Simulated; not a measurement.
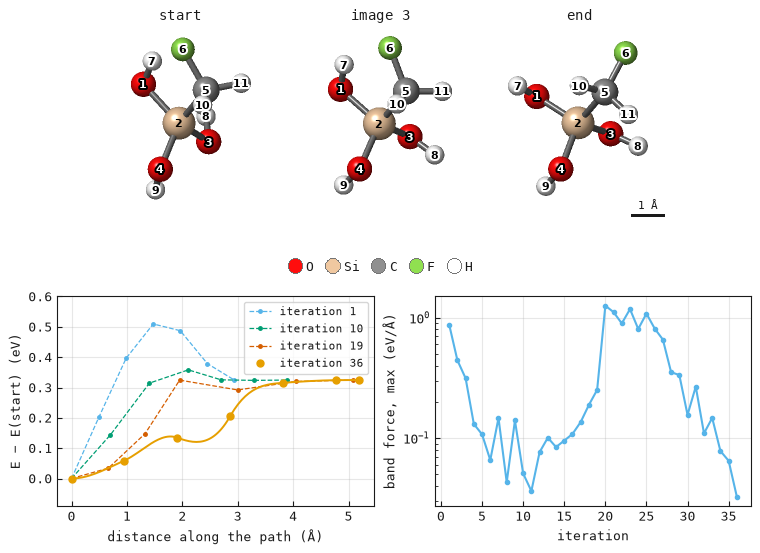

A nudged-elastic-band calculation for CH5FO3Si. Images are numbered from 0 (start) to 6 (end). The plot follows the band through its iterations. A ball-and-stick model, seen from a free direction.

Theory: RKS PBE-D4/STO-3G. Settings: 5 movable images; climbing image; force threshold 0.05 eV/Å; iteration limit 60; starting path by image-dependent pair potential.

> Did the band converge, and can the barrier be trusted?

The run is converged, with reservations. The band converged in 36 iterations. The largest component of the band force went from 0.88 to 0.033 eV/Å. The first iteration put the highest image at 0.51 eV. No barrier shows: the energy is highest at the end, and the end lies 0.32 eV above the start.

Limits of the set-up: STO-3G is a minimal basis, so the numbers are rough.

Cost: 3.9 min on 1 thread of Intel(R) Xeon(R) 6975P-C (Granite Rapids) (shared host), peak memory 0.11 GiB.
